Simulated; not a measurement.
## Electronic structure of Br2H2O2Si (SMILES O[Si](O)(Br)Br) in real space

Input

```
crystal:
  periodic: [false, false, false]
  atoms:
    - {symbol: O, position_ang: [-0.809160, 0.257376, 1.134909]}
    - {symbol: Si, position_ang: [-0.037043, -0.070709, -0.254486]}
    - {symbol: O, position_ang: [1.120800, -1.161771, 0.030688]}
    - {symbol: Br, position_ang: [-1.368742, -0.955414, -1.755395]}
    - {symbol: Br, position_ang: [0.795523, 1.813601, -1.066679]}
    - {symbol: H, position_ang: [-1.407458, 1.006675, 1.155173]}
    - {symbol: H, position_ang: [1.767380, -0.957757, 0.710291]}
basis:
  gaussian: {orbitals: def2-TZVPP}
hamiltonian: {xc: pbe0, dispersion: d4}
output: {orbitals: {seedname: orbitals}}
```

Command:

```sh
dft run in.yaml --threads 4 --pin off --events-out ev --progress --plain --max-ram 10444MiB
```

Geometry: PBE0-D4/def2-TZVP.

The calculation used RKS PBE0-D4/def2-TZVPP.

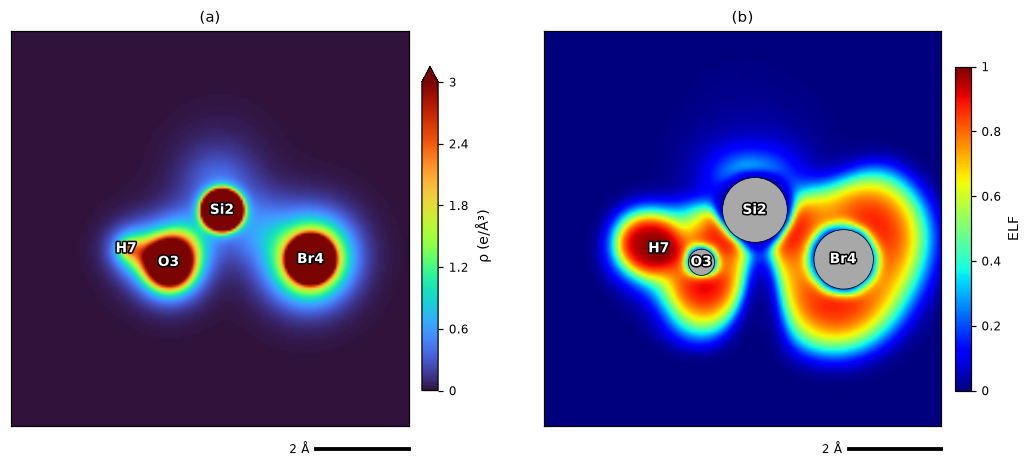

Figure 1. (a) total electron density; (b) electron localisation function on the plane of atoms O3, Si2 and Br4. Grey discs cover the atomic cores in the ELF map.

Interpret the plot.

- The section cuts through Si, O, Br and H sites.
- Si–O (1.62 Å): the density is about 1.3 e/Å³ at the midpoint; the ELF peaks at about 0.85 between the atoms (a short, strongly polar bond).
- Si–Br (2.19 Å): ρ is about 0.84 e/Å³ halfway; the ELF peaks at about 0.85 between the atoms; a polar covalent bond.
- O–H (0.96 Å): the density is about 3.8 e/Å³ at the midpoint; the ELF climbs to about 1 towards the hydrogen, as it does in any bond to H (an ordinary covalent bond to hydrogen).
- The ELF also peaks beside Br4 and O3, away from the bonds: lone-pair regions.

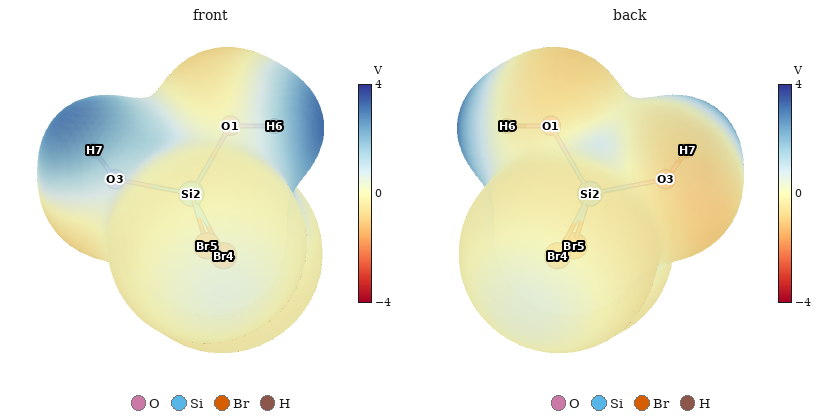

Figure 2. The molecular electrostatic potential painted on the density surface at 0.002 e/bohr³, seen from the front and from behind; red is negative and blue positive.

Where is the surface potential most negative and most positive?

The most negative region (about −1.1 V) lies over O3, the most positive (about +3.1 V) over H6 and H7. Br4 shows a σ-hole: about +0.5 V at the tip opposite its bond, against about −0.3 V on its flanks. Br5 shows a σ-hole: about +0.5 V at the tip opposite its bond, against about −0.2 V on its flanks. O3 is a likely acceptor of a hydrogen bond.

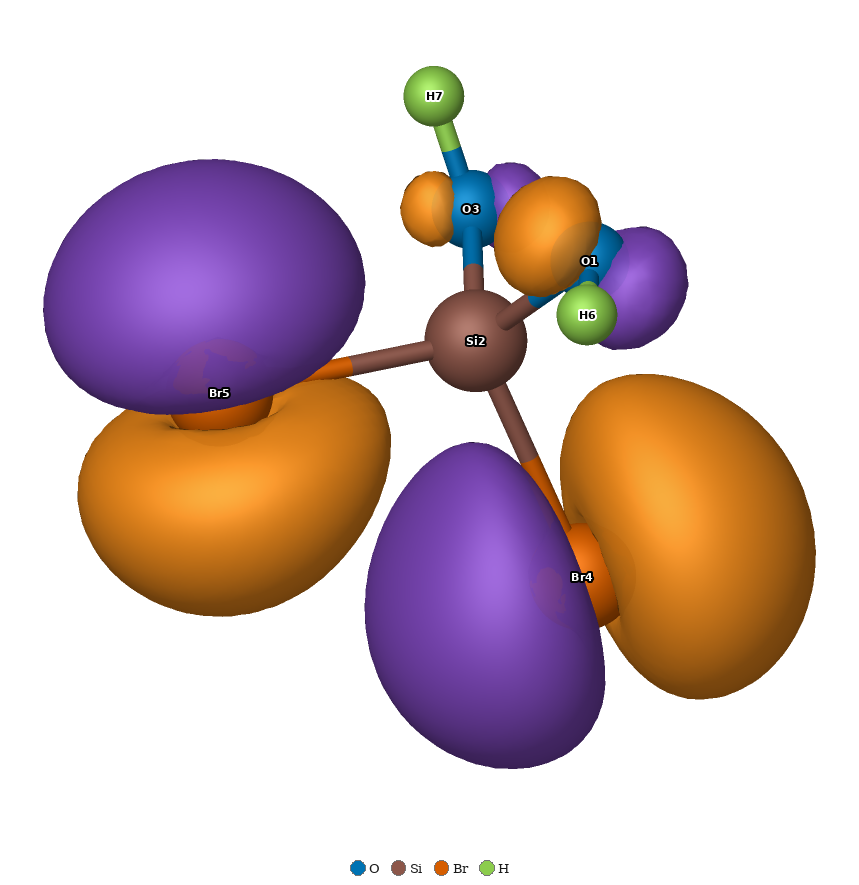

Figure 3. The HOMO at ±0.08 Å⁻³ᐟ² (orange and purple are the two phases), seen at an oblique angle.

What is the character of this orbital?

Its weight (Hirshfeld) is mainly on Br4 (about 50 %) and Br5 (about 45 %); largely a combination of lone pairs on Br4 and Br5. Its energy is −8.44 eV.

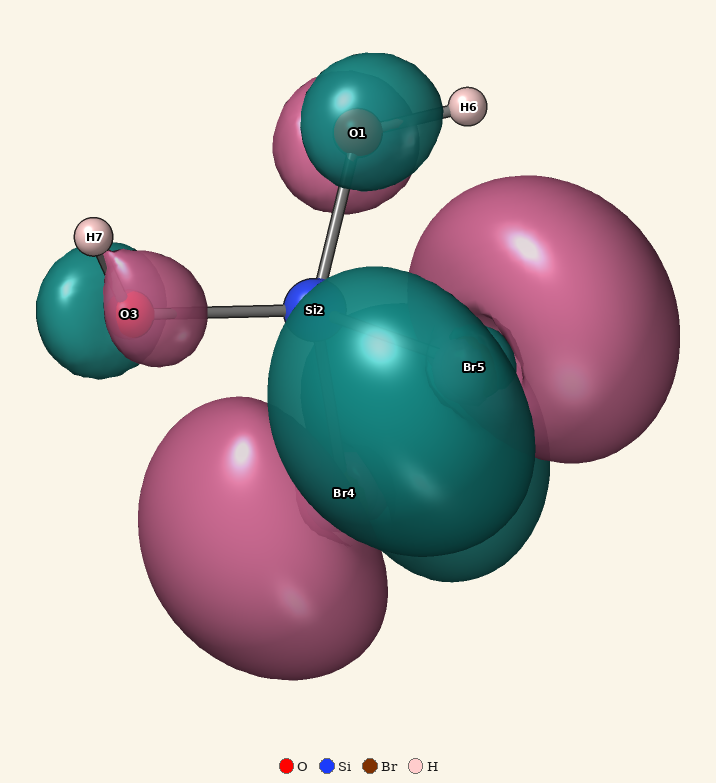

Figure 4. The HOMO−1 at ±0.08 Å⁻³ᐟ² (teal and pink are the two phases), seen at a tilt.

What is the character of this orbital?

It lies mainly on Br5 (about 45 %) and Br4 (about 40 %); largely a combination of lone pairs on Br5 and Br4. Its energy is −8.67 eV.

Time and hardware: a run of the PBE0-D4/def2-TZVPP single point behind this (7 atoms in its input) took 3.2 s of wall time on 4 threads of Arm Neoverse V2. The host was shared, and the program was a development build.
